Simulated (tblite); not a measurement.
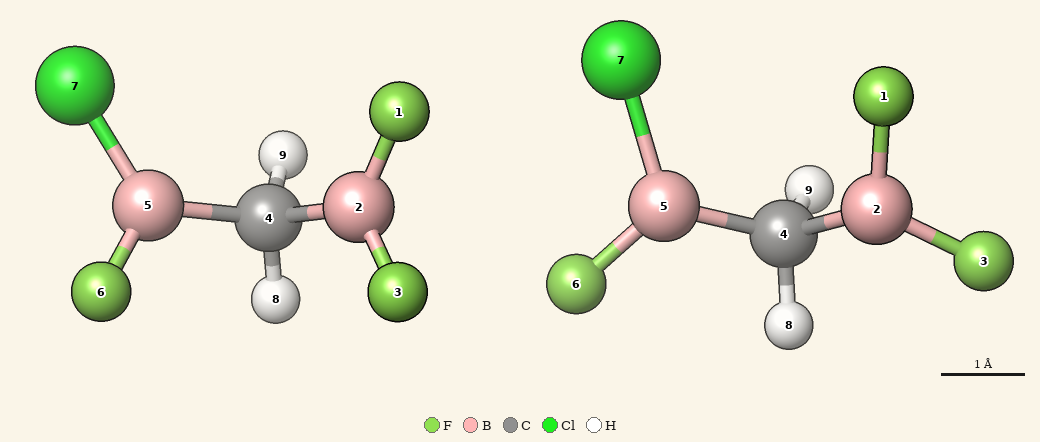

Two geometries of CH$_{2}$B$_{2}$ClF$_{3}$, drawn at one scale. One is the start of a relaxation, the other its converged end. A ball-and-stick model, seen from a free direction.

All numbers below come from tblite 0.8.0, GFN2-xTB geometry optimisation, gas phase. 

Question: Which geometry has the lower energy?

Answer: The left one is the relaxed one. F3 moves most after the best rigid fit: 1.18 Å. By element the largest moves are F 1.18 Å, H 0.60 Å, Cl 0.51 Å, C 0.30 Å, B 0.16 Å. Among the contacts that change: B2–F3 1.469 → 1.314 Å, B5–Cl7 1.849 → 1.704 Å, B5–F6 1.456 → 1.322 Å, F1–B2 1.444 → 1.315 Å. Among the angles between lasting bonds that change: F3–B2–C4 114.9° → 123.1°, F1–B2–C4 115.9° → 122.6°, C4–B5–Cl7 118.9° → 123.8°. After 89 geometry steps the energy has fallen by 40.7 kcal/mol.

The GFN2-xTB geometry optimisation behind this (9 atoms in its input) took 0.73 s of wall time on one thread of Arm Neoverse N1, with a peak memory of 0.18 GiB. The host was shared with other jobs, which can slow a run.
